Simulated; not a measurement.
# NP (charge -1): search for lower mean-field states, by script

Aim: a search for lower mean-field states, for NP (charge -1), run from a script.

Computed with the Python package of the program. Level of theory: PBE0+D4/def2-SVP.

## Step 1: The system

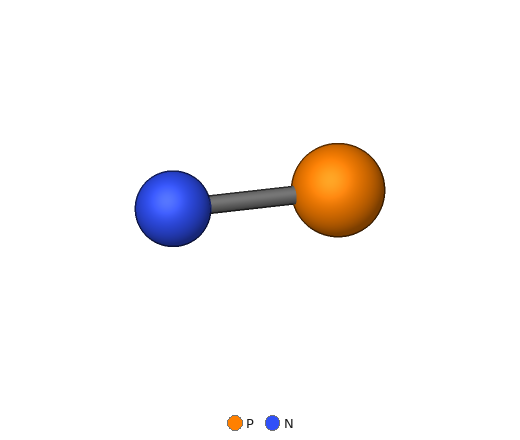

The structure that the script starts from, seen from a chosen angle (phosphorus orange, nitrogen blue).

The script holds or builds the structure itself.

## Step 2: The script

The input, np_run.py:

```python
"""Does a wider search find a lower mean-field state of NP(-)?"""

import logging
import sys
import warnings

import dft as az
import numpy as np

logging.basicConfig(stream=sys.stdout, format="%(name)s: %(message)s")
log = logging.getLogger("calc")
log.setLevel(logging.INFO)

warnings.simplefilter("ignore", az.DeckWarning)

mol = (
    az.Crystal.molecule()
    .atom("P", (0.0, 0.0, 0.0))
    .atom("N", (0.0, 0.0, 1.82))
)
symbols = [site.symbol for site in mol.cartesian_sites]

start = np.array([site.position_ang for site in mol.cartesian_sites])
for factor in [1.0, 1.5]:
    xyz = (start - start.mean(axis=0)) * factor
    scaled = az.Crystal.molecule()
    for symbol, place in zip(symbols, xyz):
        scaled = scaled.atom(symbol, place.tolist())
    job = scaled.calculation()
    job = job.basis(gaussian="def2-SVP")
    job = job.functional("PBE0", dispersion="d4")
    job = job.charge(-1)
    job = job.spin("collinear", total=1)
    for search in ("off", "standard"):
        try:
            data = job.scf(lower_state_search=search).run(threads=1, pin="off").report
        except az.DftError as error:
            log.info(f"x{factor} search {search}: {type(error).__name__}")
            continue
        state = data["mean_field"]["state"]
        log.info(f"all distances x{factor}, search {search:8s} E = {data['free_energy_ev']:.5f} eV  <S^2> = {abs(state['spin_squared']):.3f}  other states met: {len(data['mean_field']['others'])}")
```

## Step 3: The input behind the calls

The engine receives this input (first run):

```yaml
crystal:
  periodic: [false, false, false]
  atoms:
    - { symbol: P, position_ang: [0.0, 0.0, -0.91] }
    - { symbol: "N", position_ang: [0.0, 0.0, 0.91] }
basis:
  gaussian:
    orbitals: def2-SVP
hamiltonian:
  xc: pbe0
  dispersion: d4
magnetization:
  spin_polarized: true
  initial_magnetization: 1.0
total_charge: -1.0
scf:
  lower_state_search: "off"
```

## Step 4: Launch

Command:

```console
$ python np_run.py
```

The log of the run:

```text
calc: all distances x1.0, search off      E = -10766.41153 eV  <S^2> = 1.019  other states met: 0
calc: all distances x1.0, search standard E = -10766.41153 eV  <S^2> = 1.019  other states met: 2
calc: all distances x1.5, search off      E = -10762.98400 eV  <S^2> = 2.195  other states met: 0
calc: all distances x1.5, search standard E = -10762.98400 eV  <S^2> = 2.195  other states met: 4
```

Run time: 2.9 s. Hardware: 1 thread of AMD EPYC 9R45 (Zen 5), shared host; peak memory 0.17 GiB.

## Step 5: Inputs of later runs

The engine's inputs for the other runs:

Run 2, against run 1:

```diff
@@ -17 +17 @@
-  lower_state_search: "off"
+  lower_state_search: standard
```

Run 3, against run 1:

```diff
@@ -4,2 +4,2 @@
-    - { symbol: P, position_ang: [0.0, 0.0, -0.91] }
-    - { symbol: "N", position_ang: [0.0, 0.0, 0.91] }
+    - { symbol: P, position_ang: [0.0, 0.0, -1.365] }
+    - { symbol: "N", position_ang: [0.0, 0.0, 1.365] }
```

Run 4, against run 1:

```diff
@@ -4,2 +4,2 @@
-    - { symbol: P, position_ang: [0.0, 0.0, -0.91] }
-    - { symbol: "N", position_ang: [0.0, 0.0, 0.91] }
+    - { symbol: P, position_ang: [0.0, 0.0, -1.365] }
+    - { symbol: "N", position_ang: [0.0, 0.0, 1.365] }
@@ -17 +17 @@
-  lower_state_search: "off"
+  lower_state_search: standard
```

## Step 6: The engine's runs

The 4 runs, in the order started:

| run | search | energy from run 1 (eV) | <S²> | SCF cycles | CPU time (s) |
| --- | --- | --- | --- | --- | --- |
| 1 | off | 0.0000 | 1.02 | 24 | 0.29 |
| 2 | standard | 0.0000 | 1.02 | 35 | 0.49 |
| 3 | off | 3.4275 | 2.20 | 21 | 0.28 |
| 4 | standard | 3.4275 | 2.20 | 100 | 1.4 |

## Step 7: Results

```
                       quantity  value
lower state found by the search   none
                  runs compared      4
```

The search finds no state below that of the single start. All 4 runs converged (21 to 100 cycles). Caveats:
- The count of other states can hold repeated and symmetry-equivalent ends of the search; scaling all distances is a test, and for more than two atoms no physical path.
- The species is open-shell (spin multiplicity 2).
- The expectation value of S² is noticeably off S(S+1) in at least one run, so that state is spin-contaminated.
- The spin state was assumed, and another may lie lower.
- Anions want diffuse functions, which this basis lacks.
